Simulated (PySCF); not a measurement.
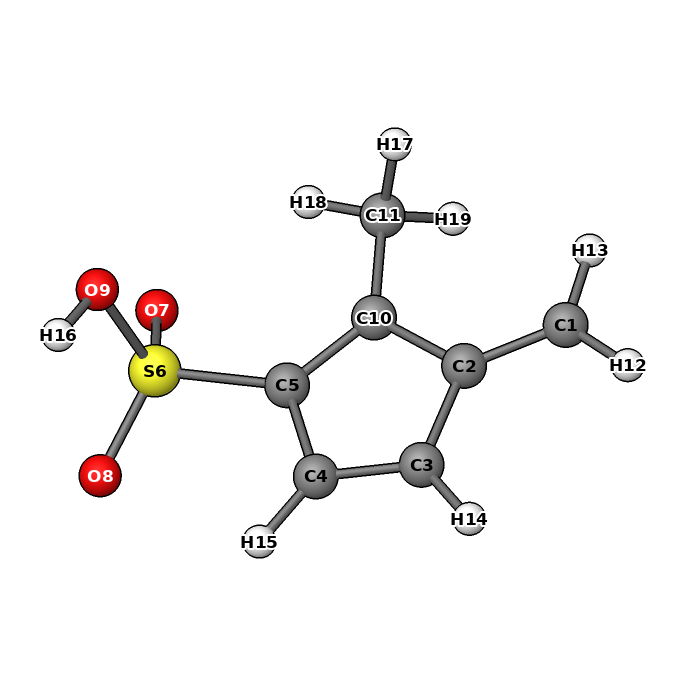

The questions are on isotropic NMR shieldings of the C atoms. The computed structure is the end point of a PBE0-D3(BJ)/def2-SVP optimisation. No frequency run is at hand to confirm it as a minimum. Properties computed with GIAO PBE0/pcSseg-1 NMR shielding, non-relativistic, IEF-PCM dichloromethane (PySCF 2.14.0).

List the isotropic NMR shieldings of the C atoms.

```
atom  σ (ppm)
  C1     38.4
  C2     26.4
  C3     55.6
  C4     47.5
  C5     41.7
 C10     35.2
 C11    173.5
```

Time and hardware: the PBE0/pcSseg-1 NMR shielding run behind this (19 atoms in its input) took 77 s (wall time) on one thread of Arm Neoverse N1, with a peak memory of 1.2 GiB. The host was shared with other jobs, which can slow a run.
